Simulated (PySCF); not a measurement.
# MP2/pcseg-1 run of C3H3N (SMILES [H]/N=C\C#C)

What is the vertical ionisation energy of C3H3N at MP2/pcseg-1? 

Program for the calculation: PySCF 2.14.0.

## Step 1: The molecule

C3H3N: 7 atoms, total charge 0, spin state singlet. As SMILES, `[H]/N=C\C#C`. Geometry: relaxed at GFN2-xTB.

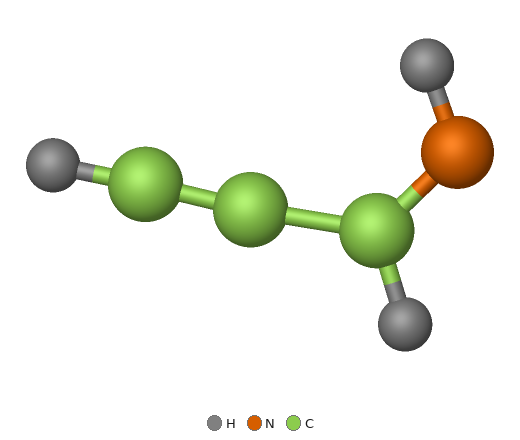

Viewed from a chosen angle; hydrogen grey, nitrogen orange, carbon green.

## Step 2: A single-point energy at MP2/pcseg-1

File calc.py:

```python
from pyscf import gto, mp

system = gto.Mole()
system.atom = '''
H      0.083696    -3.694226     0.533337
N      1.054051    -2.637850     1.820316
C      0.976308    -0.287749     1.453407
C     -0.302583     0.991067    -0.533262
C     -1.416539     1.922078    -2.279936
H      1.988275     0.909676     2.781941
H     -2.383209     2.797021    -3.775805
'''
system.verbose = 3
system.max_memory = 1860
system.unit = 'bohr'
system.basis = 'pcseg-1'
system.spin = 0
system.build()

mf = system.RHF()
mf.conv_tol = 1e-10
mf.kernel()
if not mf.converged:
    mf = mf.newton().run(mf.mo_coeff, mf.mo_occ)

pt = mp.MP2(mf, frozen=4).run()
etot = pt.e_tot
print(f'total energy: {etot:.8f} hartree')
```

Command:

```bash
OMP_NUM_THREADS=1 python calc.py
```

Output:

```text
converged SCF energy = -169.659829929472
E(RMP2) = -170.203035136872  E_corr = -0.543205207400034
E(SCS-RMP2) = -170.192197941297  E_corr = -0.532368011824773
total energy: -170.20303514 hartree
```

Run time: 2.1 s. Hardware: 1 thread of Arm Neoverse N1, shared host; peak memory 0.15 GiB.

## Step 3: The doublet cation at the same level

File input.xyz:

```xyz
7
C3H3N
H      0.044290    -1.954900     0.282230
N      0.557780    -1.395890     0.963270
C      0.516640    -0.152270     0.769110
C     -0.160120     0.524450    -0.282190
C     -0.749600     1.017120    -1.206490
H      1.052150     0.481380     1.472140
H     -1.261140     1.480120    -1.998070
```

File input.py:

```python
from pyscf import gto, scf, mp

molecule = gto.M(
    atom='input.xyz',
    max_memory=1860,
    spin=1,
    basis='pcseg-1',
    charge=1,
    verbose=3,
)

myscf = scf.UHF(molecule)
myscf.conv_tol = 1e-10
myscf.kernel()
if not myscf.converged:
    myscf = myscf.newton().run(myscf.mo_coeff, myscf.mo_occ)

pt = mp.MP2(myscf, frozen=4).run()
e_final = pt.e_tot
print('E = %.10f Eh' % e_final)
```

Command:

```bash
OMP_NUM_THREADS=1 python input.py
```

Output:

```text
SCF not converged.
SCF energy = -169.276537962461 after 50 cycles  <S^2> = 0.81552144  2S+1 = 2.064482
converged SCF energy = -169.322253807547  <S^2> = 0.9862078  2S+1 = 2.2236976
E(UMP2) = -169.807251807055  E_corr = -0.484997999507423
E(SCS-UMP2) = -169.796991469342  E_corr = -0.474737661794758
E = -169.8072518071 Eh
```

It took 9.6 s on 1 thread of Arm Neoverse N1, shared host; peak memory 0.16 GiB.

## Step 4: Results

Level: MP2/pcseg-1, 4 core orbitals frozen.

| quantity | value |
| --- | --- |
| singlet C3H3N: total energy | -170.20304 Eh |
| singlet C3H3N: dipole moment (Hartree–Fock density) | 2.45 D |
| singlet C3H3N: HOMO energy (Hartree–Fock orbitals) | -10.81 eV |
| singlet C3H3N: LUMO energy (Hartree–Fock orbitals) | 2.44 eV |
| singlet C3H3N: HOMO–LUMO gap (Hartree–Fock orbitals) | 13.25 eV |
| singlet C3H3N: correlation energy (4 core orbitals frozen) | -543.2 mEh |
| doublet cation: total energy | -169.80725 Eh |
| doublet cation: HOMO energy (Hartree–Fock orbitals) (highest over α and β) | -17.26 eV |
| doublet cation: LUMO energy (Hartree–Fock orbitals) (lowest over α and β) | -6.69 eV |
| doublet cation: correlation energy (4 core orbitals frozen) | -485.0 mEh |
| doublet cation: ⟨S²⟩ of the reference determinant | 0.986 |
| vertical ionisation energy (to the doublet cation) | 10.770 eV |

The vertical ionisation energy comes to 10.77 eV (1039 kJ/mol). ⟨S²⟩ (doublet cation) is 0.99 where a pure doublet has 0.75: the reference is spin-contaminated. Mulliken charges (doublet cation) of the mean-field density run from -0.02 on N2 to +0.31 on H1.
